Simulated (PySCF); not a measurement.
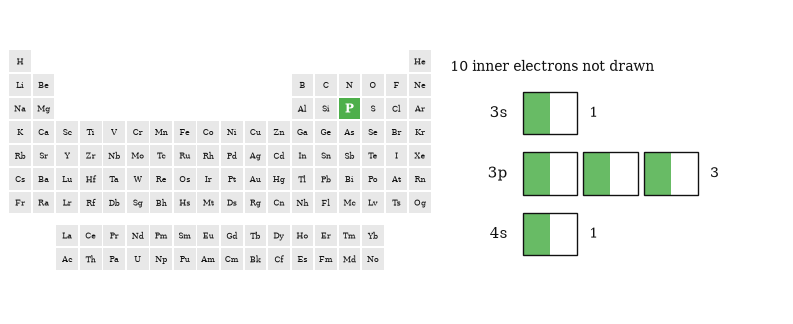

**Figure 1.** Left, the place of phosphorus in the periodic table; right, the outer shells of the nominal configuration: a box for each of the 2l + 1 orbitals, shaded by the share of the shell that is filled, with the electron count at the right.

**Atomic calculation for P**

- system: P, configuration 1s2 2s2 2p6 3s1 3p3 4s1, multiplicity 6.
- method: unrestricted LDA, ANO-RCC-VTZP, spin-free X2C-1e, Gaussian nucleus (PySCF)

**The input**
```python
from pyscf import gto, scf, dft, mp, cc
import basis_set_exchange as bse
mol = gto.M(atom="P 0 0 0", charge=0, spin=5, symmetry="D2h",
            basis=gto.basis.parse(bse.get_basis("ANO-RCC-VTZP", elements=["P"], fmt="nwchem")),
            nucmod="G")
mf = dft.UKS(mol, xc="LDA,VWN").sfx2c1e()
mf.irrep_nelec = {'Ag': (4, 2), 'B1u': (2, 1), 'B2u': (2, 1), 'B3u': (2, 1)}
mf.kernel()
```

The script is an equivalent of what the driver set up; the driver started from orbitals of its own, so the log can be shorter than this script's would be, and it computed the properties (radii, ⟨L²⟩, response) afterwards. It held the occupations shell by shell, which the script's counts by irreducible representation don't always enforce.

Hardware: 1 CPU thread, shared host.

**Output (extracts)**
```
damping factor = 0
level_shift factor = 0
DIIS = <class 'pyscf.scf.diis.CDIIS'>
diis_start_cycle = 1
diis_space = 10
diis_damp = 0
SCF conv_tol = 1e-09
SCF conv_tol_grad = None
number electrons alpha = 10  beta = 5
XC functionals = LDA,VWN
    P. A. M. Dirac.,  Math. Proc. Cambridge Philos. Soc. 26, 376 (1930)
    F. Bloch.,  Z. Phys. 57, 545 (1929)
    S. H. Vosko, L. Wilk, and M. Nusair.,  Can. J. Phys. 58, 1200 (1980)
cycle= 1 E= -340.275420980939  delta_E= -0.00613  |g|= 0.0276  |ddm|= 0.0622
cycle= 2 E= -340.275530628389  delta_E= -0.00011  |g|= 0.00696  |ddm|= 0.00985
cycle= 3 E= -340.275542169299  delta_E= -1.15e-05  |g|= 0.000747  |ddm|= 0.0046
cycle= 4 E= -340.275542575298  delta_E= -4.06e-07  |g|= 1.46e-06  |ddm|= 0.000977
cycle= 5 E= -340.2755425753  delta_E= -2.05e-12  |g|= 1.24e-08  |ddm|= 2.14e-06
converged SCF energy = -340.2755425753  <S^2> = 8.7500356  2S+1 = 6.0000119
```

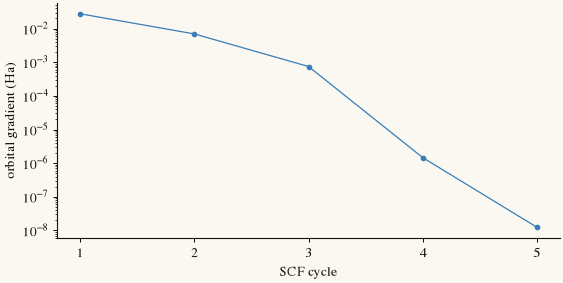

**Figure 2.** Convergence: orbital gradient against the SCF cycle. The residual falls at every step. It goes from 0.028 to 1.2×10⁻⁸ in 5 steps.

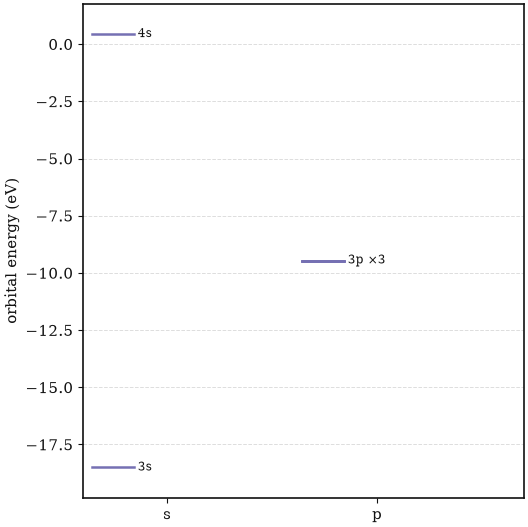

**Figure 3.** Orbital energies of the mean field, from the top down to −18.5 eV, by angular momentum, α spin at the left of each column and β at the right; ×n counts the orbitals under one label. Empty levels that the record names by l alone aren't drawn. The highest filled orbital is 4s α at 0.441 eV, the lowest empty one s β at −13.3 eV. A filled level above zero isn't a property of the atom (see the remarks).

**Summary**

| quantity | value |
| --- | --- |
| outcome | converged; a filled orbital lies above zero |
| total energy | −340.275543 hartree |
| ⟨S²⟩ | 8.750 |
| SCF iterations | 5 |
| CPU time | 0.76 s (integrals apart) |

**Remarks**

The highest filled orbital (4s, 0.441 eV) lies above zero. Either the basis lacks functions of the right size for that shell or the functional's self-interaction leaves it unbound, so its level and radius depend on the basis and aren't properties of the atom. This is not the ground configuration of the species.
